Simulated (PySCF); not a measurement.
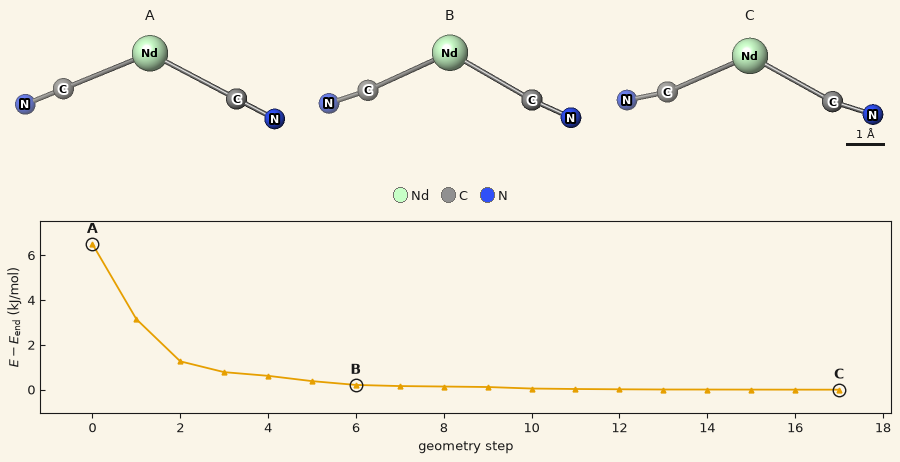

Frames of a relaxation of NdC2N2, marked on the history of the run. A ball-and-stick model, seen at a tilt.

Method: RKS PBE0, Nd lcecp-0-SVP with ECP50, C def2-SVP, N def2-SVP; non-relativistic Hamiltonian with scalar-relativistic core potentials; density fitting in PySCF 2.14.0.

Input file:
```
mol = gto.M(atom='''
Nd     0.00000     0.00000    -0.36069
C      2.43010    -0.00000     0.72681
N      3.49810    -0.00000     1.20481
C     -2.43010     0.00000     0.72681
N     -3.49810     0.00000     1.20481''',
    basis={'Nd': 'lcecp-0-SVP', 'C': 'def2-SVP', 'N': 'def2-SVP'},
    ecp={'Nd': 'lcecp-0-SVP'},
    charge=0, spin=0)
mf = dft.RKS(mol, xc='PBE0')
mf.grids.atom_grid = (50, 194)  # f atoms: at least (60, 302), unpruned
mf = mf.density_fit()  # Nd AutoAux, C def2-universal-JKFIT, N def2-universal-JKFIT
mf.conv_tol = 1e-08; mf.max_cycle = 55
mf.kernel(dm0)
# quasi-Newton relaxation in Cartesian coordinates to a largest gradient under 0.00045 Eh/bohr, steps kept in the point group
```

Command:
```bash
OMP_NUM_THREADS=2 python run.py
```

### What happens along the run?

After 17 geometry steps the energy has fallen by 6.50 kJ/mol. The largest force component goes from 0.48 to 0.0037 eV/Å. The forces were under the threshold at step 8 (counted from 0), but the run went on from there. The largest moves after the best rigid fit, 0.14 Å, are those of C2 and C4. By element the largest moves are C 0.14 Å, N 0.13 Å, Nd 0.07 Å. Among the contacts that change: Nd1–C2 2.662 → 2.563 Å. Bond angles that change, for instance: Nd1–C2–N3 180.0° → 168.6°, C2–Nd1–C4 131.8° → 129.3°. Cost: 49 s on 2 threads of Arm Neoverse V1, with other jobs on the host, peak memory 0.7 GiB. From step 0 to 6: C atoms move most (0.13 Å), energy −6.29 kJ/mol. From step 6 to 17: N atoms move most (0.10 Å), energy −0.21 kJ/mol.

```
step  E − E(0), kJ/mol  largest force component, eV/Å
   0              0.00                         0.4812
   1             -3.35                         0.4328
   2             -5.24                         0.6222
   3             -5.72                         0.2551
   4             -5.88                         0.0774
   5             -6.12                         0.1358
   6             -6.29                         0.1801
   7             -6.34                         0.0794
   8             -6.36                         0.0121
   9             -6.38                         0.0345
  10             -6.45                         0.0524
  11             -6.47                         0.1759
  12             -6.48                         0.0628
  13             -6.49                         0.0199
  14             -6.50                         0.0356
  15             -6.50                         0.0407
  16             -6.50                         0.0246
  17             -6.50                         0.0037
```
